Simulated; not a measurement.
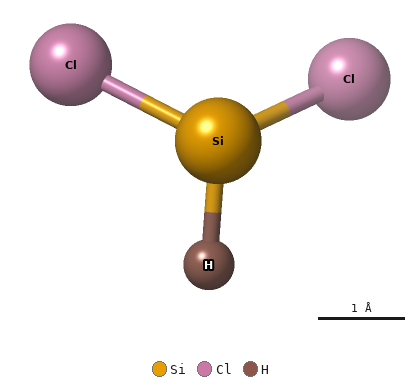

Fig. 1: The structure as given in the input (ball-and-stick view, seen at a tilt).

**Geometry relaxation of SiHCl2**

System: SiHCl2, multiplicity 2.
Method: PBE0/def2-SVP, UKS.

Figures and captions count atoms from 1; the log counts them from 0 in places.

**Input file**
```yaml
crystal:
  periodic: [false, false, false]
  atoms:
    - {symbol: Si, position_ang: [-0.081300, -0.012690, 0.075440]}
    - {symbol: Cl, position_ang: [0.017700, 1.933700, -0.491290]}
    - {symbol: Cl, position_ang: [-0.476020, -1.170520, -1.544190]}
    - {symbol: H, position_ang: [-1.151310, -0.179060, 1.068150]}
basis:
  gaussian:
    orbitals: def2-SVP
magnetization:
  spin_polarized: true
  initial_magnetization: 1
hamiltonian:
  xc: pbe0
relax: {}
```

Machine: 1 thread of Arm Neoverse V2, 24 GiB of memory available, shared host.

Command:
```bash
dft run run.yaml --threads 1 --pin off --max-ram 3480MiB --events-out events.jsonl --progress --plain --runs-dir runs
```

**What the program printed**
```
The last accepted step is kept in runs//last_step.txt (removed where the run ends without a failure and the disk answers)
Functional definition: PBE0
  name "PBE0"
  parameter a = 0.25
  parameter kappa = 0.804
  parameter beta = 0.06672455060314922
  exchange = (1 - a)*pbe_x(kappa = kappa, mu = beta*pi^2/3) + a*exact_x
  correlation = pbe_c(beta = beta)
572 factors; integrals over basis functions are off by at most 1.3e-4 eV
mean field evaluation 1: about -32918.1522 eV, gradient 7.3e0 eV
mean field evaluation 2: about -32918.2887 eV, gradient 6.1e0 eV
mean field evaluation 4: about -32918.4903 eV, gradient 2.7e-1 eV
mean field evaluation 8: about -32918.4912 eV, gradient 5.1e-3 eV
mean field -32918.49115825 eV, -1209.7322371111 hartree, gradient 2.8e-5 eV, S^2 0.751667; 0 other end points of the search recorded, 0 dependent functions left out
the calculation of the forces begins
reference -32918.49117753 eV, -1209.7322378196 hartree; 25, 24 occupied and 34, 35 virtual orbitals, 572 factors
relax step   1: F+E_penalty+E_count = -32918.49115825 eV  Δ(F+E_penalty+E_count) = +0.000e0 eV  max|allowed force component| = 6.905e-1 eV/Å  Δτ_max = 0.0000 Å  (24 SCF iters, accepted)
these checks for a lower state are left out or cut short: starts, cluster_reference, orbital_swaps, neighbouring_geometries, increment
572 factors; integrals over basis functions are off by at most 1.1e-4 eV
mean field evaluation 16: about -32918.5023 eV, gradient 2.0e0 eV
mean field -32918.52257314 eV, -1209.7333915867 hartree, gradient 2.2e-5 eV, S^2 0.751813; 0 other end points of the search recorded, 0 dependent functions left out
the calculation of the forces begins
reference -32918.52259235 eV, -1209.7333922930 hartree; 25, 24 occupied and 34, 35 virtual orbitals, 572 factors
relax step   2: F+E_penalty+E_count = -32918.52257314 eV  Δ(F+E_penalty+E_count) = -3.141e-2 eV  max|allowed force component| = 1.548e-1 eV/Å  Δτ_max = 0.0465 Å  (25 SCF iters, accepted)
these checks for a lower state are left out or cut short: starts, cluster_reference, orbital_swaps, neighbouring_geometries, increment
572 factors; integrals over basis functions are off by at most 1.1e-4 eV
mean field -32918.52390468 eV, -1209.7334405200 hartree, gradient 1.9e-5 eV, S^2 0.751819; 0 other end points of the search recorded, 0 dependent functions left out
the calculation of the forces begins
reference -32918.52392390 eV, -1209.7334412265 hartree; 25, 24 occupied and 34, 35 virtual orbitals, 572 factors
relax step   3: F+E_penalty+E_count = -32918.52390468 eV  Δ(F+E_penalty+E_count) = -1.332e-3 eV  max|allowed force component| = 2.862e-2 eV/Å  Δτ_max = 0.0121 Å  (24 SCF iters, accepted)
these checks for a lower state are left out or cut short: starts, cluster_reference, orbital_swaps, neighbouring_geometries, increment
572 factors; integrals over basis functions are off by at most 1.1e-4 eV
mean field -32918.52392529 eV, -1209.7334412774 hartree, gradient 2.1e-5 eV, S^2 0.751820; 0 other end points of the search recorded, 0 dependent functions left out
the calculation of the forces begins
reference -32918.52394451 eV, -1209.7334419839 hartree; 25, 24 occupied and 34, 35 virtual orbitals, 572 factors
relax step   4: F+E_penalty+E_count = -32918.52392529 eV  Δ(F+E_penalty+E_count) = -2.061e-5 eV  max|allowed force component| = 6.085e-4 eV/Å  Δτ_max = 0.0008 Å  (19 SCF iters, accepted)
572 factors; integrals over basis functions are off by at most 1.1e-4 eV
mean field evaluation 32: about -32918.1367 eV, gradient 7.8e0 eV
```

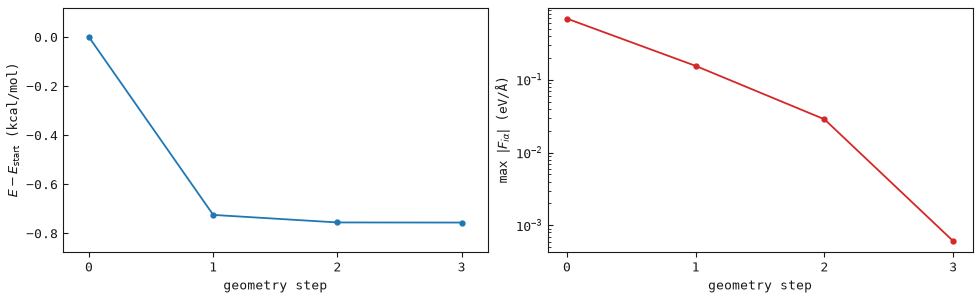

Fig. 2: Progress of the relaxation, step by step (the first geometry is step 0 here and step 1 in the log).

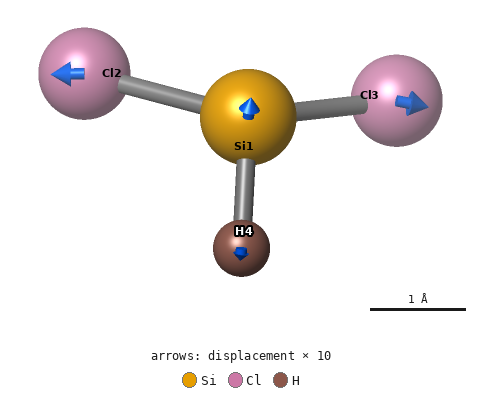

Fig. 3: The starting structure with the displacements as blue arrows, magnified 10 times (ball-and-stick view, seen at a tilt). The two geometries are laid on each other by the best rigid fit. Over 3 geometry steps the energy falls by 0.76 kcal/mol. The largest force component goes from 0.69 to 0.00061 eV/Å. The largest moves after the best rigid fit, 0.036 Å, are those of Cl2 and Cl3. Largest moves by element: Cl 0.036 Å, Si 0.024 Å, H 0.014 Å. Among the contacts that change: Si1–Cl2 2.030 → 2.064 Å, Si1–H4 1.469 → 1.497 Å. (Atoms are counted from 1 in the order of the input.)

```
mean field -32918.52392529 eV, -1209.7334412774 hartree, gradient 2.1e-5 eV, S^2 0.751820; 1 other end points of the search recorded, 0 dependent functions left out
the calculation of the forces begins
reference -32918.52394451 eV, -1209.7334419839 hartree; 25, 24 occupied and 34, 35 virtual orbitals, 572 factors
Total energy: -32918.52394451 eV, -1209.7334419839 hartree
Atom 0 at    -0.057359    -0.017026     0.077089 Å, force    -0.000197     0.000234    -0.000608 eV/Å
Atom 1 at     0.017870     1.968318    -0.482145 Å, force     0.000052    -0.000257     0.000247 eV/Å
Atom 2 at    -0.486421    -1.202075    -1.557399 Å, force     0.000104     0.000027     0.000331 eV/Å
Atom 3 at    -1.165020    -0.177787     1.070566 Å, force     0.000041    -0.000004     0.000030 eV/Å
Dipole moment:     0.016449    -0.083598     0.238778 e Å
```

**Trajectory as extended XYZ (Å, eV, eV/Å), 4 frames, from step=1 to step=4**
```
4
Properties=species:S:1:pos:R:3:forces:R:3 step=1 energy=-32918.49116
Si   -0.0813   -0.0127    0.0754    0.5816  -0.2200   0.3746
Cl    0.0177    1.9337   -0.4913    0.0029   0.6905  -0.1435
Cl   -0.4760   -1.1705   -1.5442   -0.1763  -0.4355  -0.5247
H    -1.1513   -0.1791    1.0681   -0.4081  -0.0349   0.2935
4
Properties=species:S:1:pos:R:3:forces:R:3 step=2 energy=-32918.52257
Si   -0.0567   -0.0166    0.0756    0.0748   0.0405  -0.1548
Cl    0.0172    1.9765   -0.4732   -0.0012  -0.0928  -0.0019
Cl   -0.4902   -1.2134   -1.5550    0.0250   0.0713   0.0537
H    -1.1611   -0.1751    1.0607   -0.0985  -0.0191   0.1030
4
Properties=species:S:1:pos:R:3:forces:R:3 step=3 energy=-32918.52391
Si   -0.0576   -0.0172    0.0778    0.0105   0.0080  -0.0286
Cl    0.0179    1.9686   -0.4824   -0.0006  -0.0139   0.0055
Cl   -0.4865   -1.2022   -1.5578    0.0027   0.0074   0.0127
H    -1.1648   -0.1778    1.0705   -0.0125  -0.0016   0.0104
4
Properties=species:S:1:pos:R:3:forces:R:3 step=4 energy=-32918.52393
Si   -0.0574   -0.0170    0.0771   -0.0002   0.0002  -0.0006
Cl    0.0179    1.9683   -0.4821    0.0001  -0.0003   0.0002
Cl   -0.4864   -1.2021   -1.5574    0.0001   0.0000   0.0003
H    -1.1650   -0.1778    1.0706    0.0000   0.0000   0.0000
```

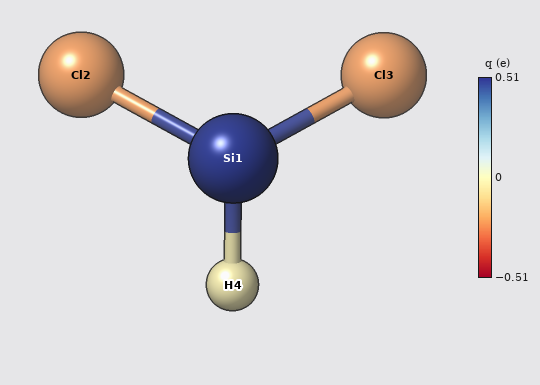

Fig. 4: Mulliken charges, as the colour of each atom (ball-and-stick view, seen on its broad side; atoms are numbered from 1 in the order of the input). By element: Si +0.49, Cl −0.23 and H −0.03 e.

**Key numbers**

| quantity | value |
| --- | --- |
| outcome | converged |
| total energy | −1209.733442 hartree |
| basis functions | 59 |
| largest force | 0.001 eV/Å |
| ⟨S²⟩ | 0.752 |
| SCF solution under orbital rotations | stable |
| dipole moment | 1.22 D |
| wall time | 9.9 s |
| peak memory | 0.15 GiB |
